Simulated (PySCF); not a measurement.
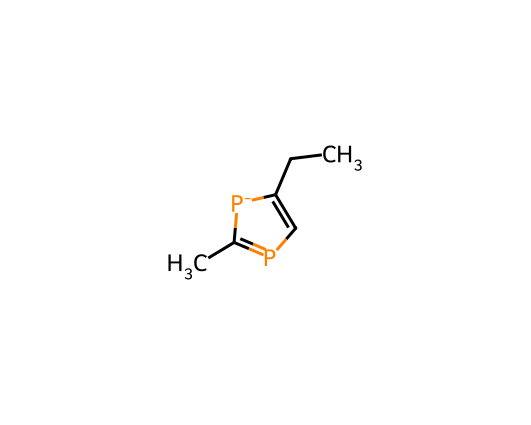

The drawing above gives the connectivity. State: charge −1, singlet. Computed geometry: GFN2-xTB optimisation. No frequency run is at hand to confirm it as a minimum.

What does the molecule look like in three dimensions?

It has 17 atoms: 6 carbon, 9 hydrogen and 2 phosphorus (C6H9P2(-)). SMILES: `CCc1cpc(C)[p-]1`. Independent rings (smallest set): 1 of 5 members, 1 of them aromatic. The point group is C1. Coordination: 3 C tetrahedral; 3 C trigonal planar; 2 P bent.

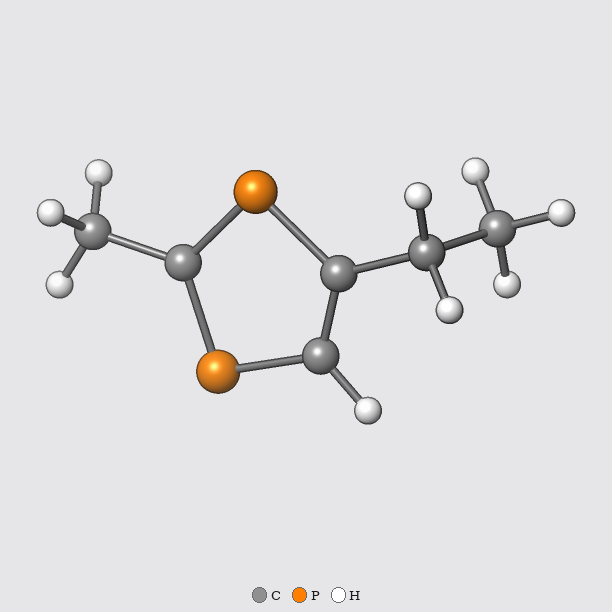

Timing: the TDDFT CAM-B3LYP/def2-SVPD run behind this (17 atoms in its input) took 2.7 min on one thread (processor not recorded).
